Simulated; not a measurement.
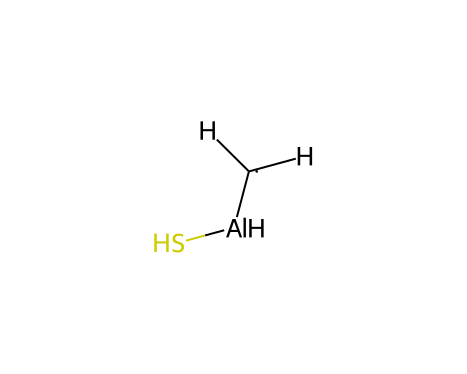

Skeletal drawing of a molecule. State: neutral, doublet.

> Write the SMILES.

[CH2][AlH][SH]

> Give the formula, hydrogens included.

CH4AlS.

> An optimisation with PBE0-D4/def2-TZVP gave a structure of which point group?

Cs.

More results for the same structure follow; atom numbers are the same in all pictures, views and colours differ. The computed structure is the end point of a PBE0-D4/def2-TZVP optimisation. No frequency run is at hand to confirm it as a minimum.

## Shape

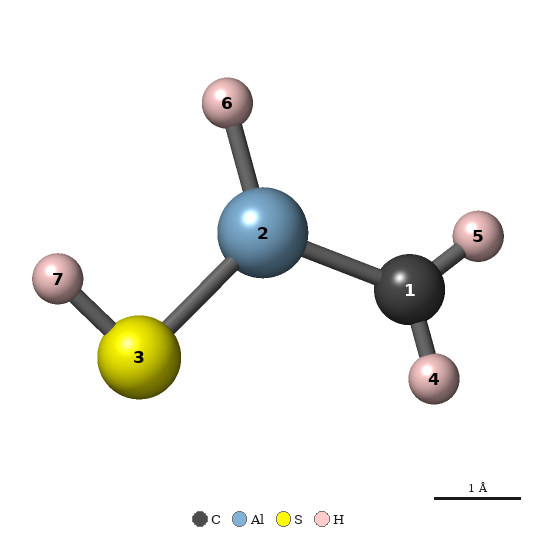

The atoms are numbered. No frequency run is at hand to confirm it as a minimum.

Estimate the angles Al2–C1–H4, Al2–C1–H5, H4–C1–H5, C1–Al2–S3, C1–Al2–H6, S3–Al2–H6, Al2–S3–H7.

```
    angle  degrees
Al2–C1–H4    124.0
Al2–C1–H5    123.8
 H4–C1–H5    112.2
C1–Al2–S3    116.8
C1–Al2–H6    123.9
S3–Al2–H6    119.2
Al2–S3–H7     93.5
```

## Dipole moment

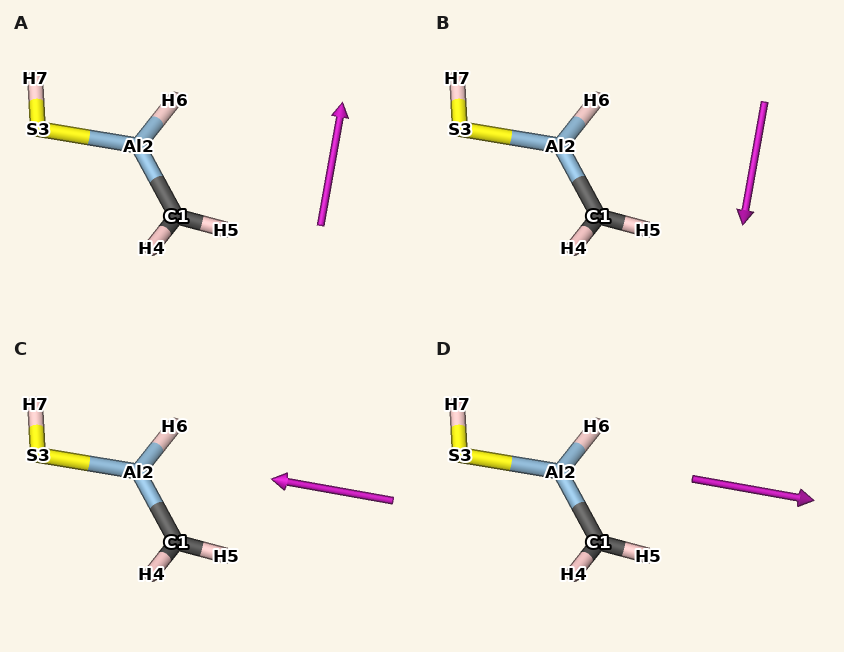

The same molecule four times, each with an arrow. No frequency run is at hand to confirm it as a minimum. Properties computed with UKS PBE0-D4/def2-TZVP.

> Which arrow points along the dipole moment, from the negative to the positive end?

D. The dipole moment is 1.07 D; it points from the side of S3, H7 to the side of H5 (the outermost atoms at the two ends).

## Electronic properties

No frequency run is at hand to confirm it as a minimum. Level of theory: UKS PBE0-D4/def2-TZVPP.

> What is the HOMO energy (Kohn–Sham orbital)?

−7.19 eV.

> Estimate the dispersion correction.

−10.0 kJ/mol.

> What is the ⟨S²⟩ of the determinant?

0.754.

## Charges

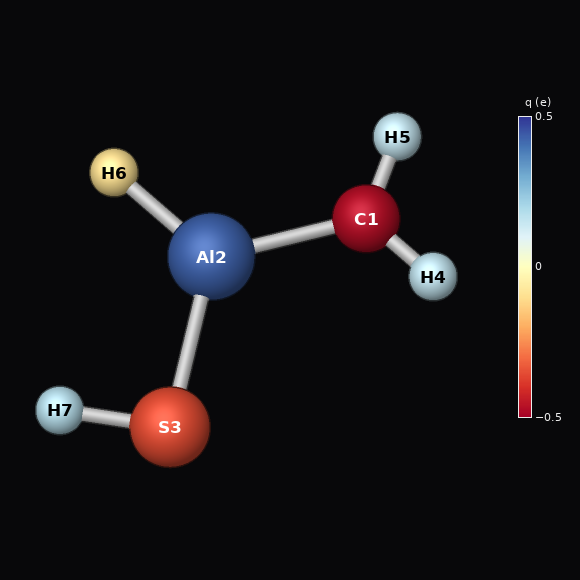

Atoms are coloured by their Mulliken charges. No frequency run is at hand to confirm it as a minimum. Level of theory: UKS PBE0-D4/def2-TZVP.

> Which atom carries the highest charge (most positive or least negative)?

Al2 (0.43 e).

> And the lowest?

C1 (−0.47 e).

List the Mulliken charges.

```json
{"atom": "C1", "value (e)": "−0.47"}
{"atom": "Al2", "value (e)": "0.43"}
{"atom": "S3", "value (e)": "−0.35"}
{"atom": "H4", "value (e)": "0.15"}
{"atom": "H5", "value (e)": "0.15"}
{"atom": "H6", "value (e)": "−0.09"}
{"atom": "H7", "value (e)": "0.17"}
```

Mulliken values depend strongly on the basis set and can even reverse the polarity of a bond.

Wall times with 7 atoms in the input: PBE0-D4/def2-TZVPP, 3 s; PBE0-D4/def2-TZVP relaxation, 20 s. They ran on 2 threads of Intel Xeon Platinum 8488C. Launch command: `dft run in.yaml --threads 2 --pin off --events-out ev --progress --plain --max-ram 4352MiB`. This isn't a like-for-like benchmark. The hosts were shared, and the program was a development build.
